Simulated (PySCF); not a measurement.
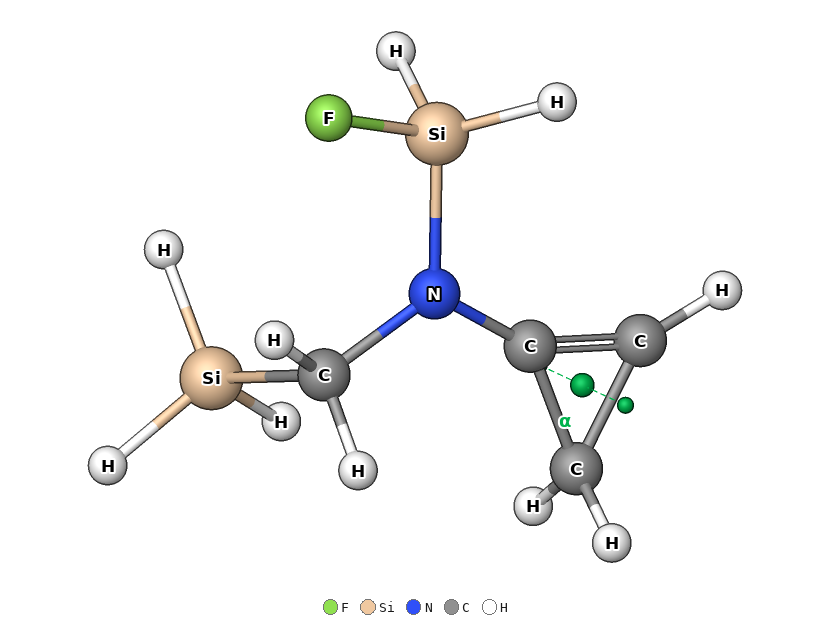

The small points mark where nucleus-independent chemical shifts (NICS) were computed: at the centre of each lettered ring and 1 Å above and below it. Computed geometry: GFN2-xTB optimisation. No frequency run is at hand to confirm it as a minimum. Method: GIAO PBE0/pcSseg-1 NMR shielding, non-relativistic, gas phase (PySCF 2.14.0).

Give NICS(0), NICS(1) and the out-of-plane component NICS(1)zz for each ring (means of the two sides).

| ring | members | NICS(0) | NICS(1) | NICS(1)zz |
| --- | --- | --- | --- | --- |
| α | C3 | −32.9 | −6.4 | −13.3 |

Values in ppm.

The geometry is semi-empirical. Around Si such bond lengths and angles can be off by a tenth of an ångström or more and by several degrees, and values that hang on the shape move with them.

Cost: the PBE0/pcSseg-1 NMR shielding run behind this (18 atoms in its input) needed 61 s of wall time on one thread of Arm Neoverse N1, with a peak memory of 0.9 GiB. The host was shared, so the time is rough.
